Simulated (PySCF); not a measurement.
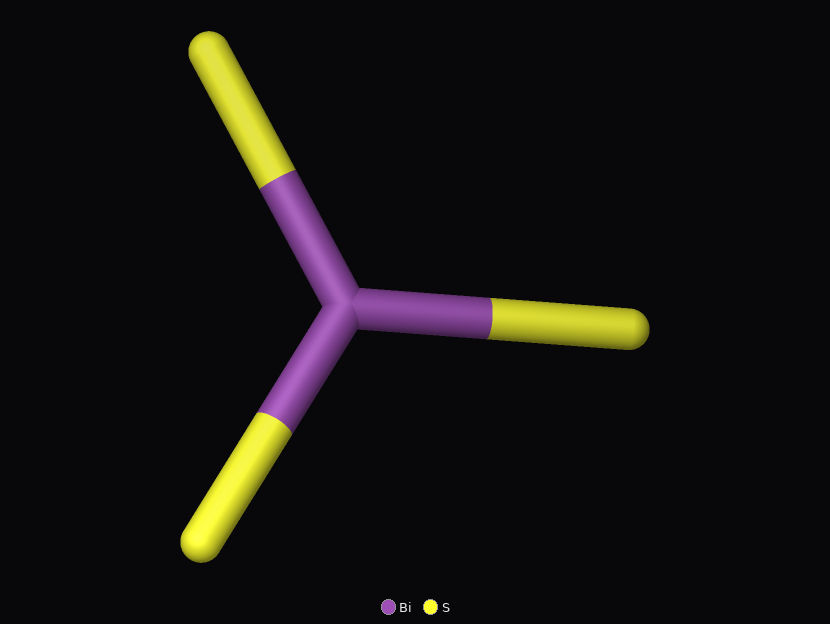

Rendered structure (stick style). Every bond is drawn as one stick, whatever its order.

Charge −1, singlet. The geometry was computed by an optimisation with PBE0/def2-SVPD with core potentials.

Question: Give the formula.

Answer: BiS₃⁻, 4 atoms: 1 bismuth and 3 sulfur.

Question: Count the bonded pairs by element.

Answer: 3 Bi–S. Sticks follow a distance rule.

Question: Which point group does it belong to?

Answer: D3h.

Question: How many sets of symmetry-equivalent atoms are there?

Answer: 2: 1 Bi, 3 S.

The parts below concern this one geometry. Atoms keep their numbers from picture to picture.

Geometry

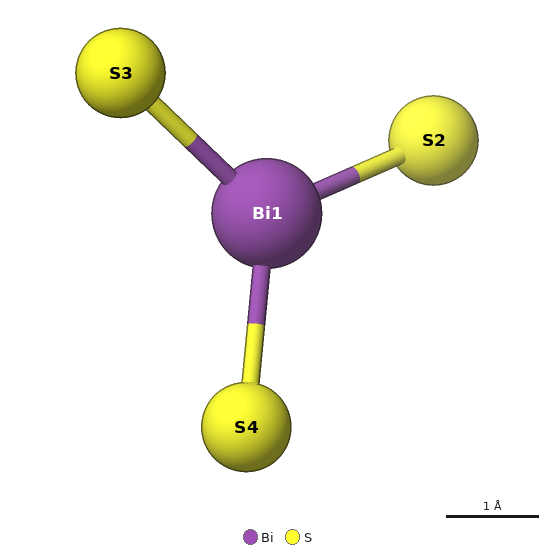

Atoms carry their numbers in the input.

Give these bond angles: S2–Bi1–S3.

```csv
angle,degrees
S2–Bi1–S3,120.0
```

Electronic properties

Level of theory: RKS-based PBE0, Bi def2-SVPD with ECP60, S def2-SVPD; scalar-relativistic core potentials; density fitting (PySCF 2.14.0).

Predict the main results.

- HOMO energy (Kohn–Sham orbital): −2.81 eV
- mean static polarisability: 144.8 bohr³
- ideal-gas entropy at 298 K (rigid rotor, harmonic): 341.0 J/(mol K)
- harmonic zero-point energy: 8.8 kJ/mol

Vibrations

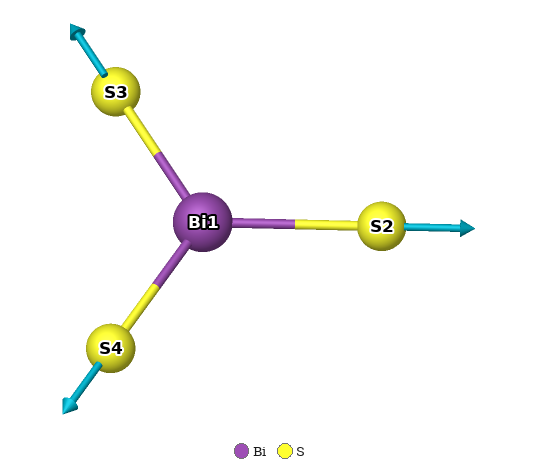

The arrows show one normal mode. Harmonic vibrations computed with RKS-based PBE0, Bi def2-SVPD with ECP60, S def2-SVPD; scalar-relativistic core potentials; density fitting (PySCF 2.14.0) at a stationary point of the same level.

Question: What kind of motion is it?

Answer: Mostly in-phase stretching of 3 Bi–S bonds.

Question: Estimate its harmonic wavenumber.

Answer: 368 cm⁻¹, symmetry a1' in D3h, infrared intensity 0.0 km/mol; it is mode 4 of 6 counted from the lowest.

Charges

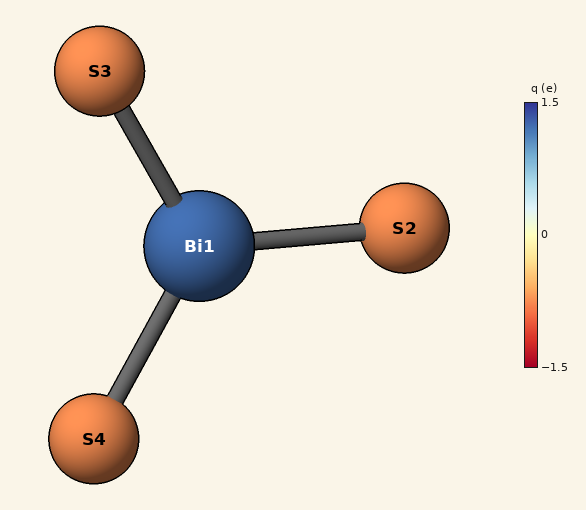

Atoms are coloured by their atomic polar tensor charges. Method: RKS-based PBE0, Bi def2-SVPD with ECP60, S def2-SVPD; scalar-relativistic core potentials; density fitting (PySCF 2.14.0).

Give the atomic polar tensor charges atom by atom.

```csv
atom,value (e)
Bi1,1.22
S2,−0.74
S3,−0.74
S4,−0.74
```

Thermal motion

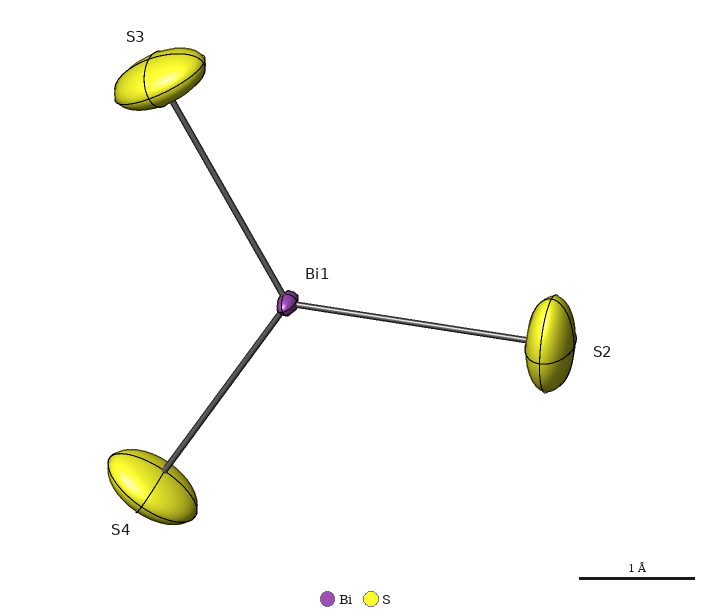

Displacement ellipsoids at the 50 % level, enlarged 3 times, from the internal vibrations of the free molecule (harmonic, no overall translation or rotation; no half-axis is drawn under 0.075 Å). Vibrations computed with RKS-based PBE0, Bi def2-SVPD with ECP60, S def2-SVPD; scalar-relativistic core potentials; density fitting (PySCF 2.14.0). Temperature: 298 K.

Question: Which atom has the largest mean-square displacement?

Answer: S2, S3, S4, with U_eq = 0.0058 Å².

Give the displacement parameters, one line for each set of equivalent atoms.

| atom | U_eq (Å²) | rms amplitudes (Å) |
| --- | --- | --- |
| Bi1 | 0.00066 | 0.019, 0.019, 0.035 |
| S2, S3, S4 | 0.0058 | 0.045, 0.077, 0.097 |

Cost: the PySCF run behind this (4 atoms in its input) took 16 s on 4 threads (processor not recorded).
